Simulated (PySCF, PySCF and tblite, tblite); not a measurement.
# C7H9N: a path driven as pyramidal inversion, and NMR exchange, part 2 of 2

PySCF and tblite. Atoms count from 0.

## (6) Shieldings, start: PBE0/pcSseg-1

Job settings and geometry (Å):

```
{"job": {"kind": "nmr", "xc": "PBE0", "basis": "pcSseg-1", "pop": false}, "charge": 0, "multiplicity": 1}
C     -0.941374    -1.343030     0.671899
N     -0.715955     0.078281     0.638592
C     -1.812180     0.994287     0.253901
C     -0.813879     1.649058    -0.662274
C      0.099309     0.718023    -0.330395
C      1.486660     0.424391    -0.684180
C      2.423194    -0.194627     0.326225
C      2.033636    -0.981709    -0.626573
H     -0.014117    -1.845503     0.945422
H     -1.693355    -1.555432     1.432839
H     -1.291582    -1.748170    -0.289045
H     -2.644260     0.491143    -0.241552
H     -2.181823     1.584716     1.093578
H     -0.824267     2.558313    -1.224635
H      1.888561     1.117149    -1.421730
H      2.966411    -0.007916     1.218645
H      2.028024    -1.926944    -1.110630
```

What it wrote:

```text
coarse grid: 14248 points
cycle   1  E = -326.2246911578  dE =  1.446e+00  |g| = 3.808e-01  |ddm| = 3.790e+00
cycle   2  E = -326.2274937287  dE = -2.803e-03  |g| = 3.820e-01  |ddm| = 8.908e-01
cycle   3  E = -326.2650994116  dE = -3.761e-02  |g| = 6.825e-02  |ddm| = 4.752e-01
cycle   4  E = -326.2658575816  dE = -7.582e-04  |g| = 3.954e-02  |ddm| = 1.050e-01
cycle   5  E = -326.2662370007  dE = -3.794e-04  |g| = 9.988e-03  |ddm| = 4.771e-02
cycle   6  E = -326.2662568397  dE = -1.984e-05  |g| = 3.552e-03  |ddm| = 1.198e-02
cycle   7  E = -326.2662594980  dE = -2.658e-06  |g| = 4.776e-04  |ddm| = 3.392e-03
final grid: 137800 points
cycle   8  E = -326.3146778796  dE = -3.771e-05  |g| = 7.976e-03  |ddm| = 4.372e-02
cycle   9  E = -326.3146752349  dE =  2.645e-06  |g| = 8.695e-03  |ddm| = 1.894e-02
cycle  10  E = -326.3146945432  dE = -1.931e-05  |g| = 1.473e-03  |ddm| = 1.013e-02
cycle  11  E = -326.3146950480  dE = -5.048e-07  |g| = 2.505e-04  |ddm| = 1.530e-03
cycle  12  E = -326.3146950619  dE = -1.391e-08  |g| = 7.255e-05  |ddm| = 3.105e-04
cycle  13  E = -326.3146950631  dE = -1.224e-09  |g| = 2.305e-05  |ddm| = 1.109e-04
cycle  14  E = -326.3146950632  dE = -1.298e-10  |g| = 4.826e-06  |ddm| = 3.096e-05
converged SCF energy = -326.3146950632

GIAO shielding tensors (ppm)
atom      isotropic    diamagn.    paramagn.     s11        s22        s33       span
  0 C      146.863     246.211     -99.348    122.616    136.050    181.923     59.307
  1 N      172.353     321.837    -149.485    116.747    186.146    214.166     97.419
  2 C      126.255     250.376    -124.121    103.966    118.814    155.986     52.020
  3 C       78.276     256.189    -177.913    -15.538     91.692    158.675    174.213
  4 C       17.318     251.505    -234.187    -84.961     25.531    111.384    196.344
  5 C      168.369     236.196     -67.828    118.341    135.221    251.544    133.203
  6 C       63.483     256.262    -192.778    -75.449     84.470    181.429    256.878
  7 C       66.735     256.198    -189.464    -74.664     93.279    181.590    256.254
  8 H       28.759      30.458      -1.699     23.674     29.513     33.090      9.416
  9 H       29.295      29.169       0.127     25.322     26.903     35.661     10.339
 10 H       29.690      30.334      -0.644     26.621     27.164     35.285      8.664
 11 H       28.612      30.461      -1.849     26.285     27.315     32.234      5.949
 12 H       27.787      29.288      -1.501     24.382     25.820     33.160      8.778
 13 H       26.304      33.578      -7.274     24.220     25.568     29.123      4.903
 14 H       29.505      29.403       0.102     22.972     27.550     37.992     15.020
 15 H       24.161      32.323      -8.163     20.849     25.594     26.039      5.190
 16 H       24.486      32.549      -8.063     20.931     26.208     26.318      5.387
```

It took 24 s on 1 thread of AMD EPYC 7B13, shared host; peak memory 0.84 GiB.

Key values: HOMO -5.51 eV, LUMO -0.21 eV; dipole 1.24 D.

## (7) Shieldings, saddle of leg 1: PBE0/pcSseg-1

Job settings and geometry (Å):

```
{"job": {"kind": "nmr", "xc": "PBE0", "basis": "pcSseg-1", "pop": false}, "charge": 0, "multiplicity": 1}
C     -0.906038    -1.349418     0.870994
N     -0.851752    -0.077659     0.238123
C     -1.878417     0.933173     0.020449
C     -0.776749     1.741505    -0.627899
C      0.093446     0.736679    -0.373094
C      1.516051     0.494784    -0.614954
C      2.342781    -0.357134     0.317854
C      2.054277    -0.900361    -0.823638
H      0.099643    -1.758655     0.950334
H     -1.328889    -1.266163     1.880506
H     -1.525401    -2.058351     0.302454
H     -2.685734     0.603710    -0.636457
H     -2.295505     1.339071     0.944190
H     -0.746595     2.700632    -1.091312
H      1.994885     1.325298    -1.130743
H      2.799282    -0.391575     1.276131
H      2.094715    -1.715537    -1.502936
```

What it wrote:

```text
coarse grid: 14248 points
cycle   1  E = -326.2097269905  dE =  1.508e+00  |g| = 4.037e-01  |ddm| = 3.789e+00
cycle   2  E = -326.2002855080  dE =  9.441e-03  |g| = 4.573e-01  |ddm| = 9.815e-01
cycle   3  E = -326.2544151473  dE = -5.413e-02  |g| = 9.619e-02  |ddm| = 5.651e-01
cycle   4  E = -326.2563606385  dE = -1.945e-03  |g| = 4.215e-02  |ddm| = 1.368e-01
cycle   5  E = -326.2567687378  dE = -4.081e-04  |g| = 1.103e-02  |ddm| = 4.726e-02
cycle   6  E = -326.2567934640  dE = -2.473e-05  |g| = 2.816e-03  |ddm| = 1.174e-02
cycle   7  E = -326.2567950700  dE = -1.606e-06  |g| = 5.313e-04  |ddm| = 2.952e-03
final grid: 137800 points
cycle   8  E = -326.3050529483  dE = -3.959e-05  |g| = 7.863e-03  |ddm| = 4.160e-02
cycle   9  E = -326.3050505250  dE =  2.423e-06  |g| = 8.555e-03  |ddm| = 1.824e-02
cycle  10  E = -326.3050692082  dE = -1.868e-05  |g| = 1.586e-03  |ddm| = 9.996e-03
cycle  11  E = -326.3050697830  dE = -5.748e-07  |g| = 2.783e-04  |ddm| = 1.629e-03
cycle  12  E = -326.3050697995  dE = -1.653e-08  |g| = 8.362e-05  |ddm| = 3.093e-04
cycle  13  E = -326.3050698012  dE = -1.647e-09  |g| = 2.521e-05  |ddm| = 1.232e-04
cycle  14  E = -326.3050698013  dE = -1.558e-10  |g| = 3.726e-06  |ddm| = 3.096e-05
converged SCF energy = -326.3050698013

GIAO shielding tensors (ppm)
atom      isotropic    diamagn.    paramagn.     s11        s22        s33       span
  0 C      152.925     244.042     -91.117    128.986    143.976    185.812     56.826
  1 N      180.353     327.597    -147.244    122.176    181.211    237.671    115.495
  2 C      129.696     247.958    -118.262    115.688    117.803    155.597     39.909
  3 C       89.380     258.666    -169.286      2.136    107.295    158.709    156.572
  4 C       25.597     248.244    -222.647    -78.460     47.437    107.814    186.273
  5 C      168.758     236.197     -67.439    120.256    135.021    250.998    130.743
  6 C       63.491     256.395    -192.905    -77.630     85.973    182.130    259.761
  7 C       63.281     256.149    -192.869    -77.844     85.507    182.179    260.023
  8 H       28.145      30.115      -1.970     22.354     30.372     31.708      9.354
  9 H       28.794      28.834      -0.040     24.109     26.719     35.553     11.444
 10 H       28.704      28.850      -0.146     24.057     26.380     35.673     11.616
 11 H       27.947      29.469      -1.523     25.145     26.104     32.592      7.447
 12 H       28.000      29.530      -1.530     25.230     26.156     32.613      7.383
 13 H       26.465      34.011      -7.546     24.573     26.143     28.678      4.105
 14 H       29.498      29.234       0.265     22.968     27.594     37.932     14.964
 15 H       24.214      32.425      -8.211     20.639     25.906     26.096      5.458
 16 H       24.193      32.386      -8.194     20.602     25.887     26.089      5.487
```

Wall time 24 s (1 thread of AMD EPYC 7B13, shared host); peak memory 0.86 GiB.

In short: HOMO -4.81 eV, LUMO -0.25 eV; dipole 1.82 D.

## (8) Kinetics and line shapes

Job settings and geometry (Å):

```
{"job": {"smiles": "CN1CC=C1C1C=C1", "charge": 0, "mult": 1, "motion": "inversion", "what": "nitrogen in a small ring", "atoms": [1], "drives": [{"terms": [["t", [4, 0, 2, 1], 0.3333333333333333], ["t", [0, 2, 4, 1], 0.3333333333333333], ["t", [2, 4, 0, 1], 0.3333333333333333]], "neg": true, "n": 8}], "study": "path", "level": {"kind": "nmr", "xc": "PBE0", "basis": "pcSseg-1"}, "fields": [200, 300, 700], "first": 1, "seed": 701, "kind": "path"}, "charge": 0, "multiplicity": 1}
C     -0.941374    -1.343030     0.671899
N     -0.715955     0.078281     0.638592
C     -1.812180     0.994287     0.253901
C     -0.813879     1.649058    -0.662274
C      0.099309     0.718023    -0.330395
C      1.486660     0.424391    -0.684180
C      2.423194    -0.194627     0.326225
C      2.033636    -0.981709    -0.626573
H     -0.014117    -1.845503     0.945422
H     -1.693355    -1.555432     1.432839
H     -1.291582    -1.748170    -0.289045
H     -2.644260     0.491143    -0.241552
H     -2.181823     1.584716     1.093578
H     -0.824267     2.558313    -1.224635
H      1.888561     1.117149    -1.421730
H      2.966411    -0.007916     1.218645
H      2.028024    -1.926944    -1.110630
```

What it wrote:

```text
stationary points (kcal/mol above the start)
  n  kind          group   xTB      DFT    lowest mode
  0  minimum      C1       0.00     0.00      59.2
  1  saddle       C1       3.91     6.18    -232.4
  2  minimum      C1       0.00     0.00      59.1

GFN2-xTB energies: T/K, barrier G, reaction G (kcal/mol), k forward, k back (1/s)
 150.00     3.07    -0.00   1.04e+08   1.03e+08
 200.00     3.08    -0.00    1.8e+09   1.78e+09
 250.00     3.10    -0.00   1.01e+10      1e+10
 298.15     3.14    -0.00   3.08e+10   3.06e+10
 350.00     3.20    -0.01   7.28e+10   7.22e+10
 400.00     3.28    -0.01   1.35e+11   1.34e+11
 500.00     3.47    -0.01   3.18e+11   3.15e+11

PBE0/pcSseg-1 + D3(BJ) energies: T/K, barrier G, reaction G (kcal/mol), k forward, k back (1/s)
 150.00     5.35    -0.00   5.03e+04   4.97e+04
 200.00     5.35    -0.00   5.89e+06   5.82e+06
 250.00     5.38    -0.01   1.04e+08   1.03e+08
 298.15     5.42    -0.01   6.63e+08   6.57e+08
 350.00     5.48    -0.01   2.76e+09   2.74e+09
 400.00     5.55    -0.01   7.71e+09   7.64e+09
 500.00     5.74    -0.01   3.22e+10   3.19e+10
```

Barriers by level (kcal/mol; entropies in cal/(mol K)). Zero-point and thermal terms come from xTB in every row. ΔG‡ leaves symmetry out; the rate counts one path; effective ΔG‡, where given, is the barrier that would give that rate by Eyring's equation alone:

```
                 level   ΔE‡  with zero-point   ΔH‡   ΔS‡  ΔG‡ (298 K)  ΔE of reaction  k at 298 K (1/s)  effective ΔG‡
              GFN2-xTB  3.91             3.16  3.06  -0.3         3.14            0.00           3.1e+10           3.14
PBE0/pcSseg-1 + D3(BJ)  6.18             5.44  5.33  -0.3         5.42            0.00           6.6e+08           5.42
```

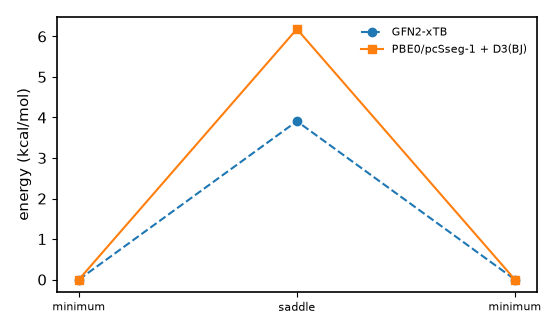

The xTB stationary points, at both levels.

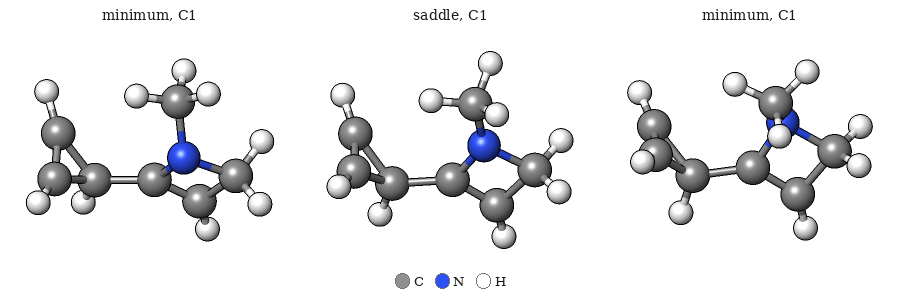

The stationary points in order.

Sites that the driver pairs across this motion, and where their lines would merge (no couplings; faster rotations or exchange between molecules can average them sooner):

```
nucleus  sites: shielding (ppm)  proton frequency (MHz)  spread (Hz)  coalescence (K)  lines at 298 K
     ¹H  H11: 28.61; H12: 27.79                     200          165              119               1
     ¹H  H11: 28.61; H12: 27.79                     300          247              121               1
     ¹H  H11: 28.61; H12: 27.79                     700          577              126               1
    ¹³C      C6: 63.5; C7: 66.7                     200          164              119               1
    ¹³C      C6: 63.5; C7: 66.7                     300          245              121               1
    ¹³C      C6: 63.5; C7: 66.7                     700          572              126               1
     ¹H  H15: 24.16; H16: 24.49                     200           65              115               1
     ¹H  H15: 24.16; H16: 24.49                     300           98              117               1
     ¹H  H15: 24.16; H16: 24.49                     700          228              121               1
```

## (9) Outcome

The summary covers parts 1 to 2.

```
                        quantity                              value
barrier (PBE0/pcSseg-1 + D3(BJ))   ΔE‡ 6.2, ΔG‡(298 K) 5.4 kcal/mol
              barrier (GFN2-xTB)                   ΔE‡ 3.9 kcal/mol
                   rate at 298 K                        6.6e+08 s⁻¹
                 end of the path  the start, renumbered or mirrored
           coalescence of ¹H H11                   126 K at 700 MHz
```

**Reading.** The barrier is 6.2 kcal/mol at the DFT level (xTB: 3.9); with thermal terms and the count of paths the DFT value gives a rate of 6.6e+08 s⁻¹ at 298 K. An error of 1.4 kcal/mol changes that rate tenfold. The ¹H lines of H11 and its partners, 577 Hz apart at 700 MHz, merge at 126 K, so by this path alone the exchange at 298 K is fast for them; other paths were not followed.
